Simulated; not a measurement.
**The perfect (6,3) C nanotube**

Wanted: the relaxed geometry and the bands of the (6,3) C nanotube.

Main program and level: unnamed code; DFT PBE, plane waves, PAW; relaxation of a wire's period, in the first sound run; inputs show where later runs differ.

**1. Set-up**

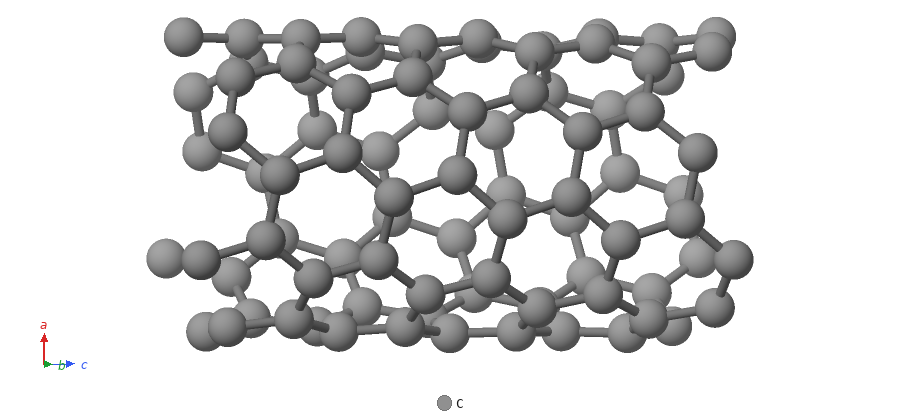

Start, viewed from the side, with the c axis across the page; carbon grey. Some periodic images of atoms are drawn too.

The cell holds 84 atoms: 84 C. Cell: a = 13.014 Å, b = 12.997 Å, c = 11.271 Å, α = 90.0°, β = 90.0°, γ = 90.0°. Vacuum lies along a and b. The structure's axis is c.

**2. The relaxed wire**

Band widths follow the bond lengths, so the wire is relaxed first. The atoms and the third cell vector are free; the box across stays fixed as vacuum. A Fermi-Dirac smearing is set since the result may be a metal. The pressure printed is a third of the stress's trace over the whole box, vacuum included; only the stress along the axis is relaxed.

input.yaml

```yaml
crystal:
  lattice:
    - [13.014, 0.0, 0.0]
    - [0.0, 12.997, 0.0]
    - [0.0, 0.0, 11.2709005851]
  atoms:
    - { symbol: C, position: [0.738740831, 0.499984521, 0.0] }
    - { symbol: C, position: [0.263923657, 0.464355351, 0.047619048] }
    - { symbol: C, position: [0.587221165, 0.722513739, 0.047619048] }
    - { symbol: C, position: [0.648852085, 0.313084473, 0.047619048] }
    - { symbol: C, position: [0.271863739, 0.570446964, 0.071428571] }
    - { symbol: C, position: [0.553124031, 0.266923973, 0.071428571] }
    - { symbol: C, position: [0.675009138, 0.662582626, 0.071428571] }
    - { symbol: C, position: [0.351145853, 0.313084473, 0.119047619] }
    - { symbol: C, position: [0.412776773, 0.722513739, 0.119047619] }
    - { symbol: C, position: [0.736074281, 0.464355351, 0.119047619] }
    - { symbol: C, position: [0.284899985, 0.396262819, 0.142857143] }
    - { symbol: C, position: [0.517840171, 0.738370212, 0.142857143] }
    - { symbol: C, position: [0.697256752, 0.365320532, 0.142857143] }
    - { symbol: C, position: [0.284899985, 0.603706223, 0.19047619] }
    - { symbol: C, position: [0.517840171, 0.26159883, 0.19047619] }
    - { symbol: C, position: [0.697256752, 0.63464851, 0.19047619] }
    - { symbol: C, position: [0.351145853, 0.686884569, 0.214285714] }
    - { symbol: C, position: [0.412776773, 0.277455303, 0.214285714] }
    - { symbol: C, position: [0.736074281, 0.535613691, 0.214285714] }
    - { symbol: C, position: [0.271863739, 0.429522078, 0.261904762] }
    - { symbol: C, position: [0.553124031, 0.733045069, 0.261904762] }
    - { symbol: C, position: [0.675009138, 0.337386416, 0.261904762] }
    - { symbol: C, position: [0.263923657, 0.535613691, 0.285714286] }
    - { symbol: C, position: [0.587221165, 0.277455303, 0.285714286] }
    - { symbol: C, position: [0.648852085, 0.686884569, 0.285714286] }
    - { symbol: C, position: [0.380628038, 0.707011474, 0.333333333] }
    - { symbol: C, position: [0.380628038, 0.292957568, 0.333333333] }
    - { symbol: C, position: [0.738740831, 0.499984521, 0.333333333] }
    - { symbol: C, position: [0.302741186, 0.365320532, 0.357142857] }
    - { symbol: C, position: [0.482157768, 0.738370212, 0.357142857] }
    - { symbol: C, position: [0.715097954, 0.396262819, 0.357142857] }
    - { symbol: C, position: [0.271863739, 0.570446964, 0.404761905] }
    - { symbol: C, position: [0.553124031, 0.266923973, 0.404761905] }
    - { symbol: C, position: [0.675009138, 0.662582626, 0.404761905] }
    - { symbol: C, position: [0.324988801, 0.662582626, 0.428571429] }
    - { symbol: C, position: [0.446873907, 0.266923973, 0.428571429] }
    - { symbol: C, position: [0.7281342, 0.570446964, 0.428571429] }
    - { symbol: C, position: [0.284899985, 0.396262819, 0.476190476] }
    - { symbol: C, position: [0.517840171, 0.738370212, 0.476190476] }
    - { symbol: C, position: [0.697256752, 0.365320532, 0.476190476] }
    - { symbol: C, position: [0.261257108, 0.499984521, 0.5] }
    - { symbol: C, position: [0.6193699, 0.707011474, 0.5] }
    - { symbol: C, position: [0.6193699, 0.292957568, 0.5] }
    - { symbol: C, position: [0.351145853, 0.686884569, 0.547619048] }
    - { symbol: C, position: [0.412776773, 0.277455303, 0.547619048] }
    - { symbol: C, position: [0.736074281, 0.535613691, 0.547619048] }
    - { symbol: C, position: [0.324988801, 0.337386416, 0.571428571] }
    - { symbol: C, position: [0.446873907, 0.733045069, 0.571428571] }
    - { symbol: C, position: [0.7281342, 0.429522078, 0.571428571] }
    - { symbol: C, position: [0.263923657, 0.535613691, 0.619047619] }
    - { symbol: C, position: [0.587221165, 0.277455303, 0.619047619] }
    - { symbol: C, position: [0.648852085, 0.686884569, 0.619047619] }
    - { symbol: C, position: [0.302741186, 0.63464851, 0.642857143] }
    - { symbol: C, position: [0.482157768, 0.26159883, 0.642857143] }
    - { symbol: C, position: [0.715097954, 0.603706223, 0.642857143] }
    - { symbol: C, position: [0.302741186, 0.365320532, 0.69047619] }
    - { symbol: C, position: [0.482157768, 0.738370212, 0.69047619] }
    - { symbol: C, position: [0.715097954, 0.396262819, 0.69047619] }
    - { symbol: C, position: [0.263923657, 0.464355351, 0.714285714] }
    - { symbol: C, position: [0.587221165, 0.722513739, 0.714285714] }
    - { symbol: C, position: [0.648852085, 0.313084473, 0.714285714] }
    - { symbol: C, position: [0.324988801, 0.662582626, 0.761904762] }
    - { symbol: C, position: [0.446873907, 0.266923973, 0.761904762] }
    - { symbol: C, position: [0.7281342, 0.570446964, 0.761904762] }
    - { symbol: C, position: [0.351145853, 0.313084473, 0.785714286] }
    - { symbol: C, position: [0.412776773, 0.722513739, 0.785714286] }
    - { symbol: C, position: [0.736074281, 0.464355351, 0.785714286] }
    - { symbol: C, position: [0.261257108, 0.499984521, 0.833333333] }
    - { symbol: C, position: [0.6193699, 0.707011474, 0.833333333] }
    - { symbol: C, position: [0.6193699, 0.292957568, 0.833333333] }
    - { symbol: C, position: [0.284899985, 0.603706223, 0.857142857] }
    - { symbol: C, position: [0.517840171, 0.26159883, 0.857142857] }
    - { symbol: C, position: [0.697256752, 0.63464851, 0.857142857] }
    - { symbol: C, position: [0.324988801, 0.337386416, 0.904761905] }
    - { symbol: C, position: [0.446873907, 0.733045069, 0.904761905] }
    - { symbol: C, position: [0.7281342, 0.429522078, 0.904761905] }
    - { symbol: C, position: [0.271863739, 0.429522078, 0.928571429] }
    - { symbol: C, position: [0.553124031, 0.733045069, 0.928571429] }
    - { symbol: C, position: [0.675009138, 0.337386416, 0.928571429] }
    - { symbol: C, position: [0.302741186, 0.63464851, 0.976190476] }
    - { symbol: C, position: [0.482157768, 0.26159883, 0.976190476] }
    - { symbol: C, position: [0.715097954, 0.603706223, 0.976190476] }
    - { symbol: C, position: [0.380628038, 0.707011474, 0.0] }
    - { symbol: C, position: [0.380628038, 0.292957568, 0.0] }
kpoints:
  mp_grid: { grid: [1, 1, 8] }
scf:
  occupations: { method: fermi_dirac, width: 0.05 }
hamiltonian:
  xc: pbe
relax:
  cell: { fix: [a, b, alpha, beta, gamma] }
  max_steps: 60
```

Started as:

```
dft run input.yaml --threads 4 --pin off --max-ram 16384MiB --backend cpu --events-out ev --progress --plain --runs-dir out
```

Numbers of over 12 decimals in the logs are rounded to 6 here.

Log:

```text
Engine: dft, x86_64-unknown-linux-gnu
Pseudopotentials: kind: paw
Pseudopotential: C, paw, valence charge 4, recommended cutoff 420 eV (normal), C.paw
Functional definition: PBE
  parameter kappa = 0.804
  parameter beta = 0.066725
  exchange = pbe_x(kappa = kappa, mu = beta*pi^2/3)
  correlation = pbe_c(beta = beta)
Crystal: 84 atoms, lattice volume = 1906.393 Å³
Basis set: ecut = 420 eV, 37253 PW (Γ), exchange–correlation on 180×180×160 points (8 copies of the dense FFT grid, shifted against one another)
Bands: 252, of which v1, the nominal top of the filled ones, is band 168 counted from 1 (167 counted from 0)
Symmetry: 4 space group operations
Space group: P2221 (ITA 17), of the structure as read, at distance tolerance 1.2e-4 Å
k-points: 5 of 8
Non-local potential: C, projectors of the file, l = 0: 2, l = 1: 2, l = 2: 1
PAW form: soft (Blöchl's): semilocal exchange-correlation on the pseudo side does not see the compensation charge
PAW one-centre angular grid: C, 110 points (default); XC on 64 Gauss nodes
Initial density: superposition of atomic densities (neutral atoms: chi_scale 0, normalization atom), corrected by the library's trained network
Initial wavefunctions: pseudopotential atomic-orbital guess
Functional: x = pbe(κ = 0.804, μ = 0.219515), c = pbe(β = 0.066725)
SCF iter   1: F=—  HF=-21061.347193 eV  |F-HF|=—  |Δ(HF+E_count)|=         —  Δρ=3.22e-3  dr2=1.59e-1  ethr=1.77e-3  ⟨swp⟩=9.4  Hψ=7081  notcnv=0  defer=272
preconditioner: auto → LDOS  [insulator: Δε(μ)=0.176 eV  Ē_g=14.453 eV  σ=0.050 eV  W_gap=0.71  n_scr=270 (ndim 8)  ℏωp=15.6 eV  f_vac=0.582  D(μ)=2.59/eV (n_scr^D=4)  ε∞_Penn≈2.2  β→1.0]
SCF iter   2: F=—  HF=-21061.444278 eV  |F-HF|=—  |Δ(HF+E_count)|=   9.71e-2  Δρ=1.12e-3  dr2=1.18e-1  ethr=4.72e-5  ⟨swp⟩=2.6  Hψ=2484  notcnv=0  defer=358
SCF iter   3: F=—  HF=-21061.418059 eV  |F-HF|=—  |Δ(HF+E_count)|=   2.62e-2  Δρ=6.57e-4  dr2=3.21e-2  ethr=3.52e-5  ⟨swp⟩=2.0  Hψ=1600  notcnv=0  defer=358
SCF iter   4: F=—  HF=-21061.410793 eV  |F-HF|=—  |Δ(HF+E_count)|=   7.27e-3  Δρ=1.95e-4  dr2=2.85e-3  ethr=9.56e-6  ⟨swp⟩=2.0  Hψ=1484  notcnv=0  defer=358
SCF iter   5: F=—  HF=-21061.410154 eV  |F-HF|=—  |Δ(HF+E_count)|=   6.39e-4  Δρ=3.80e-5  dr2=9.84e-5  ethr=8.49e-7  ⟨swp⟩=2.0  Hψ=1569  notcnv=0  defer=358
SCF iter   6: F=—  HF=-21061.409116 eV  |F-HF|=—  |Δ(HF+E_count)|=   1.04e-3  Δρ=4.78e-6  dr2=1.49e-6  ethr=2.93e-8  ⟨swp⟩=2.0  Hψ=1657  notcnv=0  defer=358
SCF iter   7: F=-21061.409116 eV  HF=-21061.409116 eV  |F-HF|=4.34e-8  |Δ(HF+E_count)|=   4.52e-7  Δρ=1.44e-6  dr2=6.83e-8  ethr=2.98e-11  ⟨swp⟩=3.2  Hψ=4846  notcnv=0
SCF 1 converged in 7 iterations: F = -21061.409116 eV  dr2 = 6.83e-8
  greatest PAW one-centre occupation: 0.676 electrons in one spin orbital (limit 2), on the C atom at site 67 (counted from 0), in its partial waves of l = 0
relax step   1: F+E_penalty+E_count = -21061.40911588 eV  Δ(F+E_penalty+E_count) = +0.000e0 eV  max|allowed force component| = 3.136e-1 eV/Å  Δτ_max = 0.0000 Å  P = +3.008 GPa  Ω = 1906.393 Å³  fix = [a, b, alpha, beta, gamma]  reactions: a +3.385, b +3.385 GPa  (7 SCF iters, dr2 threshold 1.00e-7 eV, accepted)
[...]
relax step   2: F+E_penalty+E_count = -21062.01420496 eV  Δ(F+E_penalty+E_count) = -6.051e-1 eV  max|allowed force component| = 1.494e-1 eV/Å  Δτ_max = 0.0359 Å  P = +0.950 GPa  Ω = 1908.359 Å³  energy of the carried Pulay correction = -2.598e-3 eV  fix = [a, b, alpha, beta, gamma]  reactions: a +0.997, b +0.997 GPa  (6 SCF iters, dr2 threshold 8.40e-6 eV, accepted)
[...]
relax step   3: F+E_penalty+E_count = -21062.08076447 eV  Δ(F+E_penalty+E_count) = -6.656e-2 eV  max|allowed force component| = 6.876e-2 eV/Å  Δτ_max = 0.0137 Å  P = +0.023 GPa  Ω = 1911.304 Å³  energy of the carried Pulay correction = -6.483e-3 eV  fix = [a, b, alpha, beta, gamma]  reactions: a +0.055, b +0.058 GPa  (6 SCF iters, dr2 threshold 1.83e-6 eV, accepted)
[...]
relax step   4: F+E_penalty+E_count = -21062.08426236 eV  Δ(F+E_penalty+E_count) = -3.498e-3 eV  max|allowed force component| = 8.185e-3 eV/Å  Δτ_max = 0.0015 Å  P = +0.003 GPa  Ω = 1911.004 Å³  energy of the carried Pulay correction = -6.087e-3 eV  fix = [a, b, alpha, beta, gamma]  reactions: a -0.021, b -0.019 GPa  (6 SCF iters, dr2 threshold 2.96e-7 eV, accepted)
[...]
relax step   5: F+E_penalty+E_count = -21062.09087144 eV  Δ(F+E_penalty+E_count) = -6.609e-3 eV  max|allowed force component| = 8.358e-3 eV/Å  Δτ_max = 0.0000 Å  P = +0.010 GPa  Ω = 1911.004 Å³  fix = [a, b, alpha, beta, gamma]  reactions: a -0.009, b -0.008 GPa  stress off target by 4.73e-2 GPa on what of the cell is left free  SCF on the basis re-selected at this cell (its energy is not comparable with the rows above)  (5 SCF iters)
basis re-selected at this cell: Δ(F+E_penalty+E_count) = -6.609e-3 eV, ΔP = +0.007 GPa vs the last step (what re-selecting the basis moved, of the pressure what is left beyond the Pulay correction that the steps carried, after the strain that the cell walked since its last selection, with what the two solves' SCF thresholds leave and, on support functions, any second-order correction that the steps lacked; it is no m [...]
SCF converged after 5 iterations
Free energy (F): -21062.090871 eV
Harris-Foulkes:  -21062.090871 eV  (|F-HF|=6.91e-11)
Internal energy: -21062.077086 eV  (E = F + TS)
E sigma→0 (E₀):  -21062.083979 eV
Entropy (-TS):   -0.013786 eV (-0.164 meV/atom)
Fermi energy:    0.196559 eV
--- Per-component energies (eV) ---
  E_band       = -3052.360965
  E_kinetic    = 7616.990934
  E_local      = -68451.126204  (includes V_loc(G=0)·N_el)
  E_nonlocal   = 2288.863953
  E_hartree    = 30520.040169
  E_xc         = -4022.176864
  E_vxc        = -4978.922917  (∫ρ·V_xc dr)
  E_paw        = -8342.280555  (= ΣΔE_a)
  E_vpaw       = -568.250091  (= ΣTr[D̂ρ^β])
  E_aug_tail   = 0.000640  (compensation charges beyond the density's cutoff)
  E_ewald      = 19327.610841
  E_smearing   = -0.013786  (= −TS)
  E_closure    = -0.000000  (closes the sum)
  Σ components = -21062.090871   (vs F -21062.090871, Δ=0.00e0)
--- Forces (eV/Å), atoms counted from 1 ---
  atom   1  C     -0.00060885     0.00829077    -0.00364838
  atom   2  C     -0.00061121     0.00834120     0.00369959
  atom   3  C      0.00715320    -0.00375108     0.00335988
  atom   4  C     -0.00668556    -0.00499098     0.00345202
  atom   5  C     -0.00180058    -0.00807047    -0.00360377
  atom   6  C      0.00762483     0.00258220    -0.00329111
  atom   7  C     -0.00598010     0.00598340    -0.00361988
  atom   8  C     -0.00585980     0.00558581     0.00359149
  atom   9  C      0.00793984     0.00257782     0.00337302
  atom  10  C     -0.00176036    -0.00804731     0.00352838
  atom  11  C      0.00411679    -0.00733184    -0.00360215
  atom  12  C     -0.00835806    -0.00010463    -0.00341167
  atom  13  C      0.00403390     0.00686572    -0.00347269
  atom  14  C      0.00411679     0.00733184     0.00360215
  atom  15  C     -0.00835806     0.00010463     0.00341167
  atom  16  C      0.00403390    -0.00686572     0.00347269
  atom  17  C     -0.00585980    -0.00558581    -0.00359149
  atom  18  C      0.00793984    -0.00257782    -0.00337302
  atom  19  C     -0.00176036     0.00804731    -0.00352838
  atom  20  C     -0.00180058     0.00807047     0.00360377
  atom  21  C      0.00762483    -0.00258220     0.00329111
  atom  22  C     -0.00598010    -0.00598340     0.00361988
  atom  23  C     -0.00061121    -0.00834120    -0.00369959
  atom  24  C      0.00715320     0.00375108    -0.00335988
[...]
atom  77  C      0.00296878    -0.00771666    -0.00351527
  atom  78  C     -0.00833955     0.00126072    -0.00343343
  atom  79  C      0.00498686     0.00623141    -0.00357822
  atom  80  C      0.00514385     0.00677617     0.00368171
  atom  81  C     -0.00807322     0.00138370     0.00331841
  atom  82  C      0.00297090    -0.00750716     0.00348283
  atom  83  C     -0.00659315    -0.00475707    -0.00348579
  atom  84  C      0.00735405    -0.00382930    -0.00336490
  max |Σ_I F_I| component: 4.34e-18 eV/Å
--- Stress (GPa, compression-positive) ---
       -0.009327      -0.000000       0.000000
       -0.000000      -0.008340       0.000000
        0.000000       0.000000       0.047349
  P = ⅓ Tr σ = 0.0099 GPa (0.099 kbar)
--- Relaxed structure (4 steps of the walk, 4 accepted, 1 SCFs on fresh bases) ---
  F+E_penalty+E_count = -21062.09087144 eV   max|allowed force component| = 8.358e-3 eV/Å   (the final SCF, on the basis selected at the relaxed cell)
  cell:  # Å, volume = 1911.0036 Å³
    - [13.014, 0, 0]
    - [0, 12.997, 0]
    - [0, 0, 11.298156]
  atoms:
    - { symbol: C, position: [0.742609, 0.500022, 0.000110939] }
    - { symbol: C, position: [0.260094, 0.463816, 0.047508] }
    - { symbol: C, position: [0.588666, 0.726097, 0.047507] }
    - { symbol: C, position: [0.651219, 0.310054, 0.047508] }
    - { symbol: C, position: [0.268161, 0.571551, 0.071540] }
    - { symbol: C, position: [0.554020, 0.263164, 0.071540] }
    - { symbol: C, position: [0.677805, 0.665228, 0.071539] }
    - { symbol: C, position: [0.348717, 0.310095, 0.118936] }
    - { symbol: C, position: [0.411403, 0.726121, 0.118936] }
    - { symbol: C, position: [0.739890, 0.463743, 0.118936] }
    - { symbol: C, position: [0.281438, 0.394555, 0.142969] }
    - { symbol: C, position: [0.518093, 0.742231, 0.142967] }
    - { symbol: C, position: [0.700458, 0.363184, 0.142968] }
    - { symbol: C, position: [0.281438, 0.605414, 0.190364] }
    - { symbol: C, position: [0.518093, 0.257738, 0.190366] }
    - { symbol: C, position: [0.700458, 0.636785, 0.190365] }
    - { symbol: C, position: [0.348717, 0.689874, 0.214397] }
    - { symbol: C, position: [0.411403, 0.273848, 0.214397] }
    - { symbol: C, position: [0.739890, 0.536226, 0.214397] }
    - { symbol: C, position: [0.268161, 0.428418, 0.261793] }
    - { symbol: C, position: [0.554020, 0.736805, 0.261793] }
    - { symbol: C, position: [0.677805, 0.334741, 0.261794] }
    - { symbol: C, position: [0.260094, 0.536154, 0.285825] }
    - { symbol: C, position: [0.588666, 0.273872, 0.285826] }
[...]
- { symbol: C, position: [0.268185, 0.428349, 0.928683] }
    - { symbol: C, position: [0.553949, 0.736823, 0.928682] }
    - { symbol: C, position: [0.677855, 0.334798, 0.928683] }
    - { symbol: C, position: [0.299577, 0.636851, 0.976079] }
    - { symbol: C, position: [0.481833, 0.257745, 0.976080] }
    - { symbol: C, position: [0.718590, 0.605346, 0.976079] }
    - { symbol: C, position: [0.378669, 0.710336, 0.000111899] }
    - { symbol: C, position: [0.378737, 0.289603, 0.00011114] }
```

The job ended after 3.1 min (4 threads of AMD EPYC 9R14 (Zen 4), shared host; peak memory 7.3 GiB; 12 min of CPU time).

The steps of the relaxation:

```csv
step,energy less that of the first step (eV),largest force component (eV/Å),pressure (GPa),volume (Å³)
1,0.0000,0.3136,3.01,1906.39
2,-0.6051,0.1494,0.95,1908.36
3,-0.6716,0.0688,0.02,1911.30
4,-0.6751,0.0082,0.00,1911.00
5*,-0.6818,0.0084,0.01,1911.00
```

Relaxation steps marked * repeat the geometry before them on a plane-wave basis chosen anew for their cell, so energy and pressure can jump there.

Forces are held to the 4 operations that the run works with; a distortion that breaks them can't arise in this run.

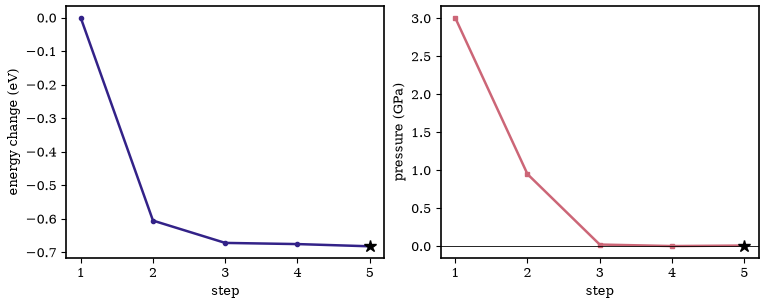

Energy and pressure along the relaxation. Stars mark steps on a basis chosen anew.

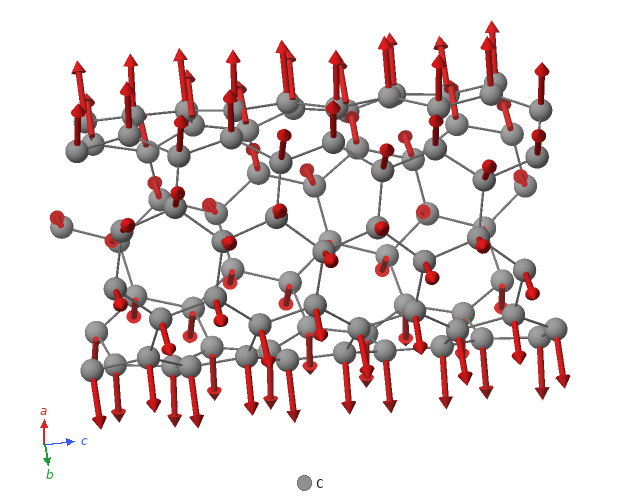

Displacements in the relaxation, exaggerated, measured against the changing cell; the longest in the cell stands for 0.05 Å. Some periodic images of atoms are drawn too.

```csv
cell as run,before,after,change
c (Å),11.271,11.298,+0.2 %
```

The atoms that moved most (Å, along periodic axes as changes of fractional coordinates times the final cell, across vacuum about the mean position):

```csv
atom,dx,dy,dz,length
C46,0.050,0.007,-0.001,0.050
C67,0.050,-0.007,0.001,0.050
C2,-0.050,-0.007,-0.001,0.050
C23,-0.050,0.007,0.001,0.050
C41,-0.050,0.000,0.001,0.050
C68,-0.050,0.000,-0.001,0.050
C1,0.050,0.000,0.001,0.050
C28,0.050,0.000,-0.001,0.050
```

This step gave:

| Item | Value |
| --- | --- |
| energy at zero smearing | -21062.0840 eV |
| cell length along the wire | 11.30 Å |

The cell's length comes to 11.298 Å with spin left out.

(Part 1 of 4 ends here.)

[Logs are printed without paths, hosts, clocks, repeated set-up lines and the standing remarks that a program may print on its own settings, such as how far it seeks lower states.]

[Hosts, paths, dates, database ids (printed as entryN), source tags and the programs' standing remarks are cut or masked in the printed files.]
